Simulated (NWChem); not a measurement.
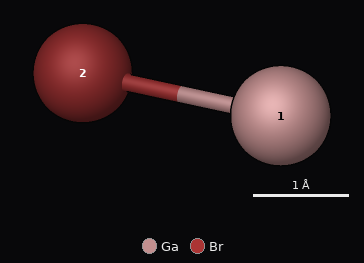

Fig. 1: The structure (ball-and-stick view, seen at a tilt; atoms are numbered from 1 in the order of the input). Sticks mark near contacts. Bond lengths as drawn: Br–Ga 2.37 Å.

Run report: GaBr, single-point calculation

System: GaBr, multiplicity 3, SMILES [Ga][Br].
Method: M06-2X/aug-cc-pVTZ, UKS (NWChem 7.3.0).

The geometry is that of the parent species in another charge or spin state. The geometry comes from this level: PBE0-D4/def2-TZVP.

Input
```
START brga
TITLE "BrGa"
memory stack 880 mb heap 220 mb global 1100 mb
GEOMETRY noautosym nocenter noautoz
Ga       0.000000       0.000000       0.013830
Br       0.000000       0.000000       2.388120
END
BASIS spherical bse
Ga library aug-cc-pVTZ
Br library aug-cc-pVTZ
END
DFT
xc m06-2x
mult 3
grid fine
convergence energy 1e-08
iterations 100
mulliken
noprint "final vectors analysis"
END
TASK dft energy
```

Hardware: 1 thread of Intel Xeon (Granite Rapids), 32 GiB of memory available, shared host.

Launched with:
```bash
nwchem brga.nw > brga.out
```

What the program printed
```
Northwest Computational Chemistry Package (NWChem) 7.3.0
             --------------------------------------------------------

           Job information
           ---------------

    nwchem branch   = 7.3.0
    use scalapack   = T
    input           = brga.nw
    prefix          = brga.
    data base       = ./brga.db
    status          = startup
    nproc           =        1

           Memory information
           ------------------

    heap     =     28835838 doubles =      220.0 Mbytes
    stack    =    115343355 doubles =      880.0 Mbytes
    global   =    144179200 doubles =     1100.0 Mbytes (distinct from heap & stack)
    total    =    288358393 doubles =     2200.0 Mbytes
    verify   = yes
    hardfail = no

           Directory information
           ---------------------

  0 permanent = .
  0 scratch   = .

                                NWChem Input Module
                                -------------------

                                       BrGa
                                       ----

 Scaling coordinates for geometry "geometry" by  1.889725989
 (inverse scale =  0.529177249)

                             Geometry "geometry" -> ""
                             -------------------------

 Output coordinates in angstroms (scale by  1.889725989 to convert to a.u.)

  No.       Tag          Charge          X              Y              Z
 ---- ---------------- ---------- -------------- -------------- --------------
    1 Ga                  31.0000     0.00000000     0.00000000     0.01383000
    2 Br                  35.0000     0.00000000     0.00000000     2.38812000

      Atomic Mass
      -----------

      Ga                68.925700
      Br                79.916500

 Effective nuclear repulsion energy (a.u.)     241.8227407624

            Nuclear Dipole moment (a.u.)
            ----------------------------
        X                 Y               Z
 ---------------- ---------------- ----------------
     0.0000000000     0.0000000000   158.7614171978

            XYZ format geometry
            -------------------
     2
 geometry
 Ga                    0.00000000     0.00000000     0.01383000
 Br                    0.00000000     0.00000000     2.38812000

 ==============================================================================
                                internuclear distances
 ------------------------------------------------------------------------------
       center one      |      center two      | atomic units |  angstroms
 ------------------------------------------------------------------------------
    2 Br               |   1 Ga               |     4.48676  |     2.37429
 ------------------------------------------------------------------------------
                         number of included internuclear distances:          1
 ==============================================================================

                      Basis "ao basis" -> "" (spherical)
                      -----
  [basis functions not shown]

 Summary of "ao basis" -> "" (spherical)
 ------------------------------------------------------------------------------
       Tag                 Description            Shells   Functions and Types
 ---------------- ------------------------------  ------  ---------------------
 Ga                       aug-cc-pVTZ               19       59   7s6p4d2f
 Br                       aug-cc-pVTZ               19       59   7s6p4d2f

                                 NWChem DFT Module
                                 -----------------

                                       BrGa

 Summary of "ao basis" -> "ao basis" (spherical)
 ------------------------------------------------------------------------------
       Tag                 Description            Shells   Functions and Types
 ---------------- ------------------------------  ------  ---------------------
 Ga                       aug-cc-pVTZ               19       59   7s6p4d2f
 Br                       aug-cc-pVTZ               19       59   7s6p4d2f

  Caching 1-el integrals
  itol2e modified to match energy
  convergence criterion.
  tol_rho modified to match energy
  convergence criterion.

            General Information
            -------------------
          SCF calculation type: DFT
          Wavefunction type:  spin polarized.
          No. of atoms     :     2
          No. of electrons :    66
           Alpha electrons :    34
            Beta electrons :    32
          Charge           :     0
          Spin multiplicity:     3
          Use of symmetry is: off; symmetry adaption is: off
          Maximum number of iterations: 100
          AO basis - number of functions:   118
                     number of shells:    38
          Convergence on energy requested:  1.00D-08
          Convergence on density requested:  1.00D-05
          Convergence on gradient requested:  5.00D-04

              XC Information
              --------------
                       M06-2X Method XC Functional
                     Hartree-Fock (Exact) Exchange  0.540
                        M06-2X Exchange Functional  1.000
                      M06-2X Correlation Potential  1.000

             Grid Information
             ----------------
          Grid used for XC integration:  fine
          Radial quadrature: Mura-Knowles
          Angular quadrature: Lebedev.
          Tag              B.-S. Rad. Rad. Pts. Rad. Cut. Ang. Pts.
          ---              ---------- --------- --------- ---------
          Ga                  1.30      140          14.0       974
          Br                  1.15      140          15.0       974
          Grid pruning is: on
          Number of quadrature shells:   280
          Spatial weights used:  Erf1

          Convergence Information
          -----------------------
          Convergence aids based upon iterative change in
          total energy or number of iterations.
          Levelshifting, if invoked, occurs when the
          HOMO/LUMO gap drops below (HL_TOL):  1.00D-02
          DIIS, if invoked, will attempt to extrapolate
          using up to (NFOCK): 10 stored Fock matrices.

                    Damping( 0%)  Levelshifting(0.5)       DIIS
                  --------------- ------------------- ---------------
          dE  on:    start            ASAP                start
          dE off:    2 iters        100 iters           100 iters

      Screening Tolerance Information
      -------------------------------
          Density screening/tol_rho:  1.00D-11
          AO Gaussian exp screening on grid/accAOfunc:  18
          CD Gaussian exp screening on grid/accCDfunc:  20
          XC Gaussian exp screening on grid/accXCfunc:  20
          Schwarz screening/accCoul:  1.00D-09

      Superposition of Atomic Density Guess
      -------------------------------------

 Sum of atomic energies:       -4495.70926308

      Non-variational initial energy
      ------------------------------

 Total energy =   -4495.781239
 1-e energy   =   -6750.145336
 2-e energy   =    2012.541356
 HOMO         =      -0.278402
 LUMO         =      -0.000378

   Time after variat. SCF:     17.0

     ---------------------------------------------
      Total Density - Mulliken Population Analysis
     ---------------------------------------------

    Atom       Charge   Shell Charges
 -----------   ------   -------------------------------------------------------
    1 Ga  31    30.80   2.00  2.00  2.01  0.32  0.77  0.35  0.00  6.00  0.01  5.99  0.43  0.48  0.40  9.61  0.41  0.02 -0.01  0.01 -0.00
    2 Br  35    35.20   2.00  2.00  1.93  0.37  1.16  0.49 -0.01  6.00  5.84  1.16  2.98  1.30 -0.07  9.68  0.32  0.02  0.02  0.00  0.00

     --------------------------------------------
      Spin Density - Mulliken Population Analysis
     --------------------------------------------

    Atom       Charge   Shell Charges
 -----------   ------   -------------------------------------------------------
    1 Ga  31     1.72  -0.00  0.00  0.00  0.10  0.27  0.17  0.00  0.00  0.01  0.00  0.31  0.45  0.40  0.00  0.00  0.01 -0.00  0.00  0.00
    2 Br  35     0.28   0.00  0.00 -0.00  0.00  0.00 -0.00  0.01  0.00 -0.00  0.08  0.21  0.03 -0.09  0.00  0.00  0.01  0.02  0.00  0.00
   Time prior to 1st pass:     17.0

 Grid_pts file          = ./brga.gridpts.0
 Record size in doubles =  12289        No. of grid_pts per rec  =   3070
 Max. records in memory =     99        Max. recs in file   = *********

           Memory utilization after 1st SCF pass:
           Heap Space remaining (MW):        0.00                 250
          Stack Space remaining (MW):      115.34           115342292

   convergence    iter        energy       DeltaE   RMS-Dens  Diis-err    time
 ---------------- ----- ----------------- --------- --------- ---------  ------
 d= 0,ls=0.0,diis     1  -4499.0225837911 -4.74D+03  5.80D-03  1.16D-01    40.5
                                                     6.16D-03  1.01D-01
 d= 0,ls=0.0,diis     2  -4499.0539077450 -3.13D-02  1.52D-03  2.74D-02    64.0
                                                     3.68D-03  2.72D-02
 d= 0,ls=0.0,diis     3  -4499.0689907214 -1.51D-02  8.04D-04  1.13D-02    87.5
                                                     9.14D-04  9.89D-03
 d= 0,ls=0.0,diis     4  -4499.0750756003 -6.08D-03  3.44D-04  3.66D-04   111.2
                                                     3.60D-04  2.23D-04
 d= 0,ls=0.0,diis     5  -4499.0755659115 -4.90D-04  2.26D-04  5.34D-05   134.8
                                                     3.71D-04  6.48D-05
  Resetting Diis
 d= 0,ls=0.0,diis     6  -4499.0757041547 -1.38D-04  4.64D-05  7.28D-06   158.5
                                                     8.02D-05  7.60D-06
 d= 0,ls=0.0,diis     7  -4499.0757205060 -1.64D-05  2.58D-05  2.64D-06   182.0
                                                     2.00D-05  1.53D-06
 d= 0,ls=0.0,diis     8  -4499.0757233043 -2.80D-06  5.53D-06  7.15D-07   205.9
                                                     2.38D-05  1.40D-06
 d= 0,ls=0.0,diis     9  -4499.0757242981 -9.94D-07  9.91D-06  3.36D-07   229.5
                                                     1.21D-05  2.48D-07
 d= 0,ls=0.0,diis    10  -4499.0757248895 -5.91D-07  3.92D-06  3.42D-08   252.9
                                                     4.74D-06  3.00D-08
 d= 0,ls=0.0,diis    11  -4499.0757249460 -5.65D-08  4.53D-07  1.49D-09   276.6
                                                     4.92D-07  1.02D-09
 d= 0,ls=0.0,diis    12  -4499.0757249471 -1.08D-09  1.01D-07  2.34D-11   300.2
                                                     2.48D-07  2.95D-11

         Total DFT energy =    -4499.075724947086
      One electron energy =    -6748.872613240876
           Coulomb energy =     2174.472302039247
    Exchange-Corr. energy =     -166.498154507821
 Nuclear repulsion energy =      241.822740762364

 Numeric. integr. density =       65.999999996324

     Total iterative time =    283.2s

     ---------------------------------------------
      Total Density - Mulliken Population Analysis
     ---------------------------------------------

    Atom       Charge   Shell Charges
 -----------   ------   -------------------------------------------------------
    1 Ga  31    30.93   2.00  2.00  2.01  0.31  0.81  0.31  0.00  6.00 -0.02  6.04  0.90  0.50  0.01  9.58  0.43  0.04 -0.00  0.02 -0.01
    2 Br  35    35.07   2.00  2.01  1.86  0.40  1.20  0.47 -0.03  6.00  5.83  1.18  2.88  1.23 -0.01  9.68  0.32  0.02  0.01  0.00  0.00

     --------------------------------------------
      Spin Density - Mulliken Population Analysis
     --------------------------------------------

    Atom       Charge   Shell Charges
 -----------   ------   -------------------------------------------------------
    1 Ga  31     1.58  -0.00 -0.00 -0.00  0.14  0.30 -0.05 -0.00  0.00  0.03 -0.01  0.70  0.43  0.01 -0.01  0.01  0.02  0.00  0.00  0.01
    2 Br  35     0.42  -0.00  0.00  0.00  0.01  0.01 -0.02  0.02 -0.00 -0.00  0.10  0.19  0.08  0.00 -0.00  0.01  0.01  0.02  0.00  0.00

     -------------------------------------------
      Total Density - Lowdin Population Analysis
     -------------------------------------------

    Atom       Charge   Shell Charges
 -----------   ------   -------------------------------------------------------
    1 Ga  31    31.17   2.00  1.96  1.27  0.85  0.62  0.30  0.05  5.99  2.61  3.30  0.92  0.53  0.07  9.33  0.66  0.27  0.13  0.05  0.26
    2 Br  35    34.83   2.00  1.93  1.29  0.72  1.09  0.46  0.14  5.99  4.81  1.85  2.75  1.30  0.23  9.36  0.62  0.05  0.18  0.00  0.04

     ------------------------------------------
      Spin Density - Lowdin Population Analysis
     ------------------------------------------

    Atom       Charge   Shell Charges
 -----------   ------   -------------------------------------------------------
    1 Ga  31     1.54  -0.00 -0.00 -0.00  0.11  0.20  0.10  0.02  0.00  0.02  0.00  0.65  0.33  0.03 -0.01  0.02  0.03  0.01  0.01  0.01
    2 Br  35     0.46   0.00  0.00  0.00  0.00  0.00 -0.00  0.01  0.00  0.00  0.11  0.17  0.01  0.01 -0.00  0.00  0.01  0.11  0.00  0.02

   alpha - beta orbital overlaps
   -----------------------------

   alpha      1      2      3      4      5      6      7      8      9     10
    beta      1      2      3      4      5      6      7      8     10      9
 overlap   1.000  1.000  1.000  1.000  1.000  1.000  1.000  1.000  1.000  1.000

   alpha     11     12     13     14     15     16     17     18     19     20
    beta     11     12     13     14     15     16     17     18     19     20
 overlap   1.000  1.000  1.000  1.000  1.000  1.000  1.000  1.000  0.999  1.000

   alpha     21     22     23     24     25     26     27     28     29     30
    beta     21     22     23     24     25     26     27     28     29     30
 overlap   1.000  1.000  0.999  1.000  1.000  1.000  1.000  1.000  1.000  0.980

   alpha     31     32     33     34     35     36     37     38     39     40
    beta     32     31     33     34     35     37     36     40     42     38
 overlap   0.998  1.000  0.949  0.908  0.972  0.753  0.831  0.884  0.682  0.567

   alpha     41     42     43     44     45     46     47     48     49     50
    beta     43     44     47     41     39     46     45     48     49     58
 overlap   0.704  0.643  0.751  0.655  0.957  0.711  0.771  0.831  0.758  0.603

   alpha     51     52     53     54     55     56     57     58     59     60
    beta     59     54     55     57     60     64     62     50     51     53
 overlap   0.784  0.654  0.661  0.714  0.728  0.700  0.701  0.607  0.530  0.782

   alpha     61     62     63     64     65     66     67     68     69     70
    beta     56     68     63     61     67     66     65     69     68     70
 overlap   0.803  0.515  0.604  0.633  0.918  0.845  0.851  0.831  0.779  0.949

   alpha     71     72     73     74     75     76     77     78     79     80
    beta     72     71     73     75     74     78     77     76     80     79
 overlap   0.931  0.913  0.932  0.998  0.999  0.987  0.960  0.976  0.999  0.998

   alpha     81     82     83     84     85     86     87     88     89     90
    beta     81     83     82     86     85     84     88     90     87     89
 overlap   0.971  0.989  0.990  0.942  0.906  0.698  0.970  0.702  0.979  0.994

   alpha     91     92     93     94     95     96     97     98     99    100
    beta     91     92     93     94     95     96     97     98     99    100
 overlap   0.900  0.934  0.946  0.970  0.981  0.990  0.983  0.989  0.992  0.999

   alpha    101    102    103    104    105    106    107    108    109    110
    beta    101    106    102    105    104    103    108    107    110    109
 overlap   0.999  0.990  0.996  0.999  0.990  0.995  1.000  1.000  1.000  1.000

   alpha    111    112    113    114    115    116    117    118
    beta    111    112    113    114    115    116    117    118
 overlap   0.996  0.996  0.997  0.999  0.997  0.996  0.999  1.000

     --------------------------
     Expectation value of S2:
     --------------------------
      <S2> =      2.0050 (Exact =     2.0000)

 center of mass
 --------------
 x =   0.00000000 y =   0.00000000 z =   2.43516916

 moments of inertia (a.u.)
 ------------------
         745.000833273473           0.000000000000           0.000000000000
           0.000000000000         745.000833273473           0.000000000000
           0.000000000000           0.000000000000           0.000000000000

     Multipole analysis of the density
     ---------------------------------

     L   x y z        total         alpha         beta         nuclear
     -   - - -        -----         -----         ----         -------
     0   0 0 0     -0.000000    -34.000000    -32.000000     66.000000

     1   1 0 0     -0.000000     -0.000000      0.000000      0.000000
     1   0 1 0     -0.000000     -0.000000      0.000000      0.000000
     1   0 0 1     -0.635085    -79.934346    -79.462155    158.761417

     2   2 0 0    -25.088782    -14.582998    -10.505785      0.000000
     2   1 1 0     -0.925047     -0.954294      0.029247      0.000000
     2   1 0 1      0.000000     -0.000000      0.000000      0.000000
     2   0 2 0    -29.077718    -18.698052    -10.379666      0.000000
     2   0 1 1      0.000000      0.000000      0.000000      0.000000
     2   0 0 2    -27.500874   -376.610077   -363.728903    712.838106

 Task  times  cpu:      300.2s     wall:      300.2s
 Total times  cpu:      300.2s     wall:      300.2s
```

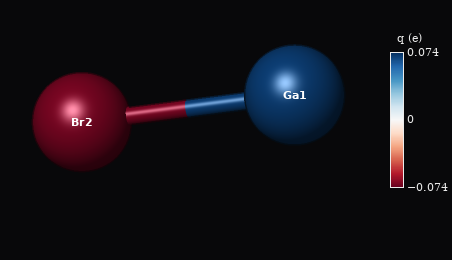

Fig. 2: Mulliken charges, as the colour of each atom (ball-and-stick view, seen at a tilt; atoms are numbered from 1 in the order of the input; Mulliken charges depend strongly on the basis). By element: Ga +0.07 and Br −0.07 e.

Key numbers

| quantity | value |
| --- | --- |
| outcome | converged |
| total energy | −4499.075725 hartree |
| basis functions | 118 |
| ⟨S²⟩ | 2.005 |
| dipole moment | 1.61 D |
| wall time | 5 min |
| peak memory | 0.13 GiB |
